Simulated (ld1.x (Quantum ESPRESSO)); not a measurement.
# Pseudopotential generation for Lu: TM, PBEsol, part 2 of 2

Aim: build the potential from the settings below, then test how well it stands in for the atom: other configurations, scattering, ghost states and the plane-wave cutoff that it needs.

ld1.x (Quantum ESPRESSO) 7.5; PBEsol, scalar-relativistic. Earlier steps stand in the parts before.

### Step 3. Configuration tests

The input, Lu.test.in:

```
 &input
   title='Lu', zed=71., rel=1, dft='PBESOL', iswitch=2,
   config='[Xe] 4f14 5d1 6s2 6p0'
 /
 &test
   file_pseudo='Lu.UPF', nconf=8,
   configts(1)='4f14 5s2 5p6 5d1 6s2 6p0',
   configts(2)='4f14 5s2 5p6 5d1 6s1 6p0',
   configts(3)='4f14 5s2 5p6 5d1 6s0 6p0',
   configts(4)='4f14 5s2 5p6 5d0 6s0 6p0',
   configts(5)='4f13 5s2 5p6 5d0 6s0 6p0',
   configts(6)='4f14 5s2 5p6 5d1 6s1.5 6p0',
   configts(7)='4f14 5s2 5p6 5d1 6s1 6p1',
   configts(8)='4f13 5s2 5p6 5d1 6s2 6p0'
 /
```

Started as:

```bash
$ ld1.x < Lu.test.in > Lu.test.out
```

Lu.test.out, the pseudopotential blocks, each with the warnings that came before it:

```text
     ---------------------- Testing the pseudopotential ----------------------

     Lu
     scalar relativistic calculation

     atomic number is 71.00   valence charge is 25.00
     dft =PBESOL   lsd =0 sic =0 latt =0  beta=0.20 tr2=1.0E-14
     mesh =1271 r(mesh) = 100.71756 xmin = -7.00 dx = 0.01250

     n l     nl             e AE (Ry)        e PS (Ry)    De AE-PS (Ry)
     4 3     4F   1(14.00)       -0.70939       -0.70926       -0.00013
     1 0     5S   1( 2.00)       -4.48969       -4.48971        0.00002
     2 1     5P   1( 6.00)       -2.32834       -2.32835        0.00000
     3 2     5D   1( 1.00)       -0.12991       -0.12991       -0.00000
     2 0     6S   1( 2.00)       -0.34365       -0.35616        0.01251  !
     3 1     6P   1( 0.00)       -0.09697       -0.09831        0.00135

     eps = 6.4E-16  iter = 19

     Etot =  -29117.769752 Ry,  -14558.884876 Ha, -396167.439666 eV
     Etotps =  -624.280840 Ry,    -312.140420 Ha,   -8493.773529 eV

     Ekin =     705.187256 Ry,     352.593628 Ha,    9594.561393 eV
     Encl =   -1063.588939 Ry,    -531.794469 Ha,  -14470.864707 eV
     Ehrt =     523.771741 Ry,     261.885870 Ha,    7126.277572 eV
     Ecxc =    -144.474043 Ry,     -72.237021 Ha,   -1965.669493 eV
     (Ecc =     -74.811317 Ry,     -37.405659 Ha,   -1017.859824 eV)
     Epseu=    -645.176855 Ry,    -322.588427 Ha,   -8778.078294 eV

     ---------------------- End of pseudopotential test ----------------------

     ---------------------- Testing the pseudopotential ----------------------

     Lu
     scalar relativistic calculation

     atomic number is 71.00   valence charge is 25.00
     dft =PBESOL   lsd =0 sic =0 latt =0  beta=0.20 tr2=1.0E-14
     mesh =1271 r(mesh) = 100.71756 xmin = -7.00 dx = 0.01250

     n l     nl             e AE (Ry)        e PS (Ry)    De AE-PS (Ry)
     4 3     4F   1(14.00)       -1.20411       -1.22671        0.02261  !
     1 0     5S   1( 2.00)       -4.98515       -5.00559        0.02044  !
     2 1     5P   1( 6.00)       -2.82377       -2.84310        0.01934  !
     3 2     5D   1( 1.00)       -0.58079       -0.60237        0.02157  !
     2 0     6S   1( 1.00)       -0.75168       -0.79483        0.04315  !
     3 1     6P   1( 0.00)       -0.44006       -0.47175        0.03170  !

     eps = 5.7E-15  iter = 17

     Etot =  -29117.226674 Ry,  -14558.613337 Ha, -396160.050714 eV
     Etotps =  -623.711036 Ry,    -311.855518 Ha,   -8486.020950 eV
     dEtot_ae =       0.543078 Ry
     dEtot_ps =       0.569804 Ry,   Delta E=      -0.026726 Ry

     Ekin =     705.600364 Ry,     352.800182 Ha,    9600.182019 eV
     Encl =   -1050.770563 Ry,    -525.385282 Ha,  -14296.461827 eV
     Ehrt =     511.218017 Ry,     255.609009 Ha,    6955.475463 eV
     Ecxc =    -144.063510 Ry,     -72.031755 Ha,   -1960.083907 eV
     (Ecc =     -74.811317 Ry,     -37.405659 Ha,   -1017.859824 eV)
     Epseu=    -645.695344 Ry,    -322.847672 Ha,   -8785.132698 eV

     ---------------------- End of pseudopotential test ----------------------

     ---------------------- Testing the pseudopotential ----------------------

     Lu
     scalar relativistic calculation

     atomic number is 71.00   valence charge is 25.00
     dft =PBESOL   lsd =0 sic =0 latt =0  beta=0.20 tr2=1.0E-14
     mesh =1271 r(mesh) = 100.71756 xmin = -7.00 dx = 0.01250

     n l     nl             e AE (Ry)        e PS (Ry)    De AE-PS (Ry)
     4 3     4F   1(14.00)       -1.78859       -1.83543        0.04684  !
     1 0     5S   1( 2.00)       -5.57150       -5.61249        0.04099  !
     2 1     5P   1( 6.00)       -3.40712       -3.44607        0.03895  !
     3 2     5D   1( 1.00)       -1.10342       -1.15145        0.04802  !
     2 0     6S   1( 0.00)       -1.19811       -1.28726        0.08915  !
     3 1     6P   1( 0.00)       -0.82259       -0.90494        0.08235  !

     eps = 6.3E-15  iter = 14

     Etot =  -29116.254984 Ry,  -14558.127492 Ha, -396146.830207 eV
     Etotps =  -622.673458 Ry,    -311.336729 Ha,   -8471.903980 eV
     dEtot_ae =       1.514767 Ry
     dEtot_ps =       1.607382 Ry,   Delta E=      -0.092615 Ry

     Ekin =     706.189176 Ry,     353.094588 Ha,    9608.193221 eV
     Encl =   -1035.642350 Ry,    -517.821175 Ha,  -14090.632002 eV
     Ehrt =     497.006054 Ry,     248.503027 Ha,    6762.111856 eV
     Ecxc =    -143.596541 Ry,     -71.798271 Ha,   -1953.730471 eV
     (Ecc =     -74.811317 Ry,     -37.405659 Ha,   -1017.859824 eV)
     Epseu=    -646.629797 Ry,    -323.314899 Ha,   -8797.846584 eV

     ---------------------- End of pseudopotential test ----------------------

     ---------------------- Testing the pseudopotential ----------------------

     Lu
     scalar relativistic calculation

     atomic number is 71.00   valence charge is 25.00
     dft =PBESOL   lsd =0 sic =0 latt =0  beta=0.20 tr2=1.0E-14
     mesh =1271 r(mesh) = 100.71756 xmin = -7.00 dx = 0.01250

     n l     nl             e AE (Ry)        e PS (Ry)    De AE-PS (Ry)
     4 3     4F   1(14.00)       -2.66486       -2.69937        0.03452  !
     1 0     5S   1( 2.00)       -6.45114       -6.48653        0.03539  !
     2 1     5P   1( 6.00)       -4.26410       -4.29953        0.03542  !
     3 2     5D   1( 0.00)       -1.84020       -1.89027        0.05007  !
     2 0     6S   1( 0.00)       -1.78754       -1.90258        0.11504  !
     3 1     6P   1( 0.00)       -1.32074       -1.44177        0.12103  !

     eps = 9.4E-15  iter = 11

     Etot =  -29114.792117 Ry,  -14557.396059 Ha, -396126.926884 eV
     Etotps =  -621.161247 Ry,    -310.580624 Ha,   -8451.329311 eV
     dEtot_ae =       2.977635 Ry
     dEtot_ps =       3.119592 Ry,   Delta E=      -0.141958 Ry

     Ekin =     705.743406 Ry,     352.871703 Ha,    9602.128210 eV
     Encl =   -1013.306419 Ry,    -506.653210 Ha,  -13786.736177 eV
     Ehrt =     477.488390 Ry,     238.744195 Ha,    6496.560499 eV
     Ecxc =    -142.912803 Ry,     -71.456402 Ha,   -1944.427746 eV
     (Ecc =     -74.811317 Ry,     -37.405659 Ha,   -1017.859824 eV)
     Epseu=    -648.173821 Ry,    -324.086910 Ha,   -8818.854097 eV

     ---------------------- End of pseudopotential test ----------------------

     Warning: n=4, l=3 expected 0 nodes, found 1
     ---------------------- Testing the pseudopotential ----------------------

     Lu
     scalar relativistic calculation

     atomic number is 71.00   valence charge is 25.00
     dft =PBESOL   lsd =0 sic =0 latt =0  beta=0.20 tr2=1.0E-14
     mesh =1271 r(mesh) = 100.71756 xmin = -7.00 dx = 0.01250

     n l     nl             e AE (Ry)        e PS (Ry)    De AE-PS (Ry)
     4 3     4F   1(13.00)       -4.23505       -4.29466        0.05961  !
     1 0     5S   1( 2.00)       -7.77344       -7.80181        0.02837  !
     2 1     5P   1( 6.00)       -5.49174       -5.52338        0.03164  !
     3 2     5D   1( 0.00)       -2.83718       -2.86950        0.03232  !
     2 0     6S   1( 0.00)       -2.53839       -2.67631        0.13792  !
     3 1     6P   1( 0.00)       -1.97202       -2.10333        0.13131  !

     eps = 7.2E-15  iter = 10

     Etot =  -29111.354389 Ry,  -14555.677194 Ha, -396080.154208 eV
     Etotps =  -617.680976 Ry,    -308.840488 Ha,   -8403.977810 eV
     dEtot_ae =       6.415363 Ry
     dEtot_ps =       6.599864 Ry,   Delta E=      -0.184501 Ry

     Ekin =     684.126718 Ry,     342.063359 Ha,    9308.018183 eV
     Encl =    -977.796637 Ry,    -488.898319 Ha,  -13303.600983 eV
     Ehrt =     445.592670 Ry,     222.796335 Ha,    6062.597132 eV
     Ecxc =    -140.798721 Ry,     -70.399361 Ha,   -1915.664196 eV
     (Ecc =     -74.811317 Ry,     -37.405659 Ha,   -1017.859824 eV)
     Epseu=    -628.805006 Ry,    -314.402503 Ha,   -8555.327946 eV

     ---------------------- End of pseudopotential test ----------------------

     ---------------------- Testing the pseudopotential ----------------------

     Lu
     scalar relativistic calculation

     atomic number is 71.00   valence charge is 25.00
     dft =PBESOL   lsd =0 sic =0 latt =0  beta=0.20 tr2=1.0E-14
     mesh =1271 r(mesh) = 100.71756 xmin = -7.00 dx = 0.01250

     n l     nl             e AE (Ry)        e PS (Ry)    De AE-PS (Ry)
     4 3     4F   1(14.00)       -0.94349       -0.95428        0.01079  !
     1 0     5S   1( 2.00)       -4.72402       -4.73390        0.00988  !
     2 1     5P   1( 6.00)       -2.56296       -2.57231        0.00936  !
     3 2     5D   1( 1.00)       -0.34444       -0.35441        0.00996  !
     2 0     6S   1( 1.50)       -0.54111       -0.56698        0.02587  !
     3 1     6P   1( 0.00)       -0.26141       -0.27543        0.01403  !

     eps = 7.8E-15  iter = 17

     Etot =  -29117.549316 Ry,  -14558.774658 Ha, -396164.440485 eV
     Etotps =  -624.050876 Ry,    -312.025438 Ha,   -8490.644708 eV
     dEtot_ae =       0.220436 Ry
     dEtot_ps =       0.229964 Ry,   Delta E=      -0.009528 Ry

     Ekin =     705.375593 Ry,     352.687797 Ha,    9597.123860 eV
     Encl =   -1057.527560 Ry,    -528.763780 Ha,  -14388.395451 eV
     Ehrt =     517.765868 Ry,     258.882934 Ha,    7044.563507 eV
     Ecxc =    -144.279253 Ry,     -72.139627 Ha,   -1963.019245 eV
     (Ecc =     -74.811317 Ry,     -37.405659 Ha,   -1017.859824 eV)
     Epseu=    -645.385524 Ry,    -322.692762 Ha,   -8780.917379 eV

     ---------------------- End of pseudopotential test ----------------------

     ---------------------- Testing the pseudopotential ----------------------

     Lu
     scalar relativistic calculation

     atomic number is 71.00   valence charge is 25.00
     dft =PBESOL   lsd =0 sic =0 latt =0  beta=0.20 tr2=1.0E-14
     mesh =1271 r(mesh) = 100.71756 xmin = -7.00 dx = 0.01250

     n l     nl             e AE (Ry)        e PS (Ry)    De AE-PS (Ry)
     4 3     4F   1(14.00)       -0.81723       -0.81922        0.00198
     1 0     5S   1( 2.00)       -4.59885       -4.59893        0.00007
     2 1     5P   1( 6.00)       -2.43662       -2.43636       -0.00026
     3 2     5D   1( 1.00)       -0.21088       -0.21190        0.00102
     2 0     6S   1( 1.00)       -0.40573       -0.42142        0.01569  !
     3 1     6P   1( 1.00)       -0.14562       -0.14390       -0.00171

     eps = 8.1E-15  iter = 16

     Etot =  -29117.516330 Ry,  -14558.758165 Ha, -396163.991688 eV
     Etotps =  -624.013049 Ry,    -312.006524 Ha,   -8490.130045 eV
     dEtot_ae =       0.253422 Ry
     dEtot_ps =       0.267791 Ry,   Delta E=      -0.014369 Ry

     Ekin =     705.684127 Ry,     352.842063 Ha,    9601.321669 eV
     Encl =   -1060.917891 Ry,    -530.458946 Ha,  -14434.523256 eV
     Ehrt =     521.141793 Ry,     260.570897 Ha,    7090.495315 eV
     Ecxc =    -144.358537 Ry,     -72.179268 Ha,   -1964.097952 eV
     (Ecc =     -74.811317 Ry,     -37.405659 Ha,   -1017.859824 eV)
     Epseu=    -645.562541 Ry,    -322.781270 Ha,   -8783.325821 eV

     ---------------------- End of pseudopotential test ----------------------

     ---------------------- Testing the pseudopotential ----------------------

     Lu
     scalar relativistic calculation

     atomic number is 71.00   valence charge is 25.00
     dft =PBESOL   lsd =0 sic =0 latt =0  beta=0.20 tr2=1.0E-14
     mesh =1271 r(mesh) = 100.71756 xmin = -7.00 dx = 0.01250

     n l     nl             e AE (Ry)        e PS (Ry)    De AE-PS (Ry)
     4 3     4F   1(13.00)       -1.92087       -1.94755        0.02669  !
     1 0     5S   1( 2.00)       -5.47677       -5.47273       -0.00403
     2 1     5P   1( 6.00)       -3.23606       -3.23487       -0.00118
     3 2     5D   1( 1.00)       -0.79642       -0.79153       -0.00489
     2 0     6S   1( 2.00)       -0.86368       -0.89675        0.03307  !
     3 1     6P   1( 0.00)       -0.50526       -0.52315        0.01788  !

     eps = 9.4E-15  iter = 16

     Etot =  -29116.477370 Ry,  -14558.238685 Ha, -396149.855913 eV
     Etotps =  -622.978379 Ry,    -311.489190 Ha,   -8476.052649 eV
     dEtot_ae =       1.292382 Ry
     dEtot_ps =       1.302461 Ry,   Delta E=      -0.010079 Ry

     Ekin =     684.424015 Ry,     342.212008 Ha,    9312.063118 eV
     Encl =   -1036.967391 Ry,    -518.483695 Ha,  -14108.660096 eV
     Ehrt =     497.643191 Ry,     248.821595 Ha,    6770.780541 eV
     Ecxc =    -142.722264 Ry,     -71.361132 Ha,   -1941.835327 eV
     (Ecc =     -74.811317 Ry,     -37.405659 Ha,   -1017.859824 eV)
     Epseu=    -625.355931 Ry,    -312.677965 Ha,   -8508.400884 eV

     ---------------------- End of pseudopotential test ----------------------
```

Excitation and ionisation energies from 4f14 5s2 5p6 5d1 6s2 6p0, with the error of the potential. A star marks tests that logged a warning.

```tsv
valence configuration	charge	ΔE all-electron (eV)	error AE − PS (meV)
4f14 5s2 5p6 5d1 6s1 6p0	+1	7.389	-364
4f14 5s2 5p6 5d1 6s0 6p0	+2	20.609	-1260
4f14 5s2 5p6 5d0 6s0 6p0	+3	40.513	-1931
4f13 5s2 5p6 5d0 6s0 6p0 *	+4	87.285	-2510
4f14 5s2 5p6 5d1 6s1.5 6p0	+0.5	2.999	-130
4f14 5s2 5p6 5d1 6s1 6p1	0	3.448	-196
4f13 5s2 5p6 5d1 6s2 6p0	+1	17.584	-137
```

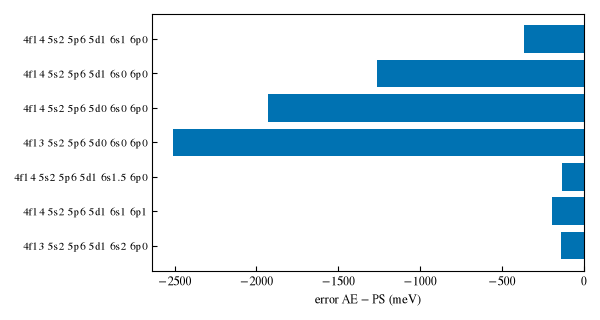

Error of the potential in each test configuration.

### Step 4. Scattering by logarithmic derivatives

Taken from the files of the generation run. The phase is arctan(r·u′/u) with u = r·R, unwrapped, with energies in Ry. A pole is an energy at which the radial function vanishes at the test radius. The pseudo phase is shifted by a multiple of π to meet the all-electron one at the reference energy. Levels narrower than the energy grid can be missing from the poles. The last column is the largest difference on the grid between −1 and +1 Ry.

```tsv
channel	radius (bohr)	reference (Ry)	poles AE	poles PS	window around the reference with phases within 0.05 rad (Ry)	largest difference near zero (rad)
s	2.70	-4.49	-4.45, 2.66	-4.45, 2.35	below -0.5	0.146
p	2.70	-2.33	-2.18, 4.29	-2.18, 4.09	below 0.7	0.059
d	2.70	-0.13	0.76	0.76	the whole range	0.000
f	2.70	-0.71	-0.69, 4.04	-0.69, 4.16	the whole range	0.002
```

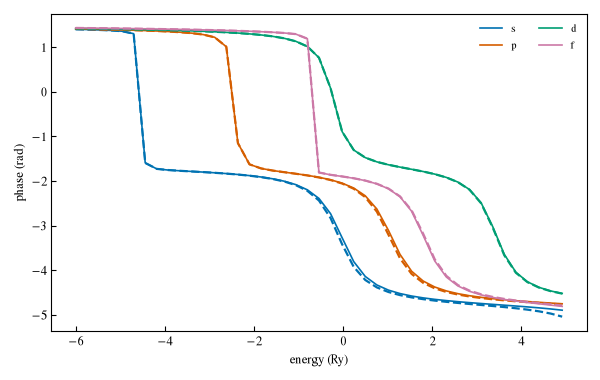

All-electron (solid) and pseudo (dashed) phases against energy.

### Step 5. Plane-wave convergence, by spherical Bessel functions

This step uses the generator's waves and projectors in a separate script. Basis: spherical Bessel functions vanishing at 20 bohr, q² up to the cutoff; potential fixed at the reference.

Even at 400 Ry an occupied level stays 13 mRy from its reference, so no cutoffs are read. The ghost test is not conclusive.

### Step 6. Outcome

The summary covers parts 1 to 2.

| quantity | value |
| --- | --- |
| cutoffs | not determined |
| bound ghosts | not determined |
| largest miss of a reference level | 170 meV (6s) |
| largest test error (AE − PS) | -2510 meV, for 4f13 5s2 5p6 5d0 6s0 6p0 (this test logged a warning) |
| largest phase difference near zero energy, channels read | 0.146 rad |

In words: Already in the reference configuration the 6s level is off by 170 meV; it has no partial wave or projector of its own. By total energies transferability is poor: the largest error is 2510 meV on 87.3 eV, for 4f13 5s2 5p6 5d0 6s0 6p0. That test lies far up in energy; among those under 40 eV, nearer to bonding, the largest error is 1260 meV. Even at 400 Ry an occupied level stays 13 mRy from its reference, so no cutoffs are read. Ghosts could not be judged. Near zero energy the largest phase difference among the channels read is 0.15 rad, in the s channel. These are tests on the free atom; a crystal test is still owed.

Time and hardware: the run behind this needed 5.6 s of wall time on one thread of AMD EPYC 7R43. The machine was shared with other jobs, which can slow a run.
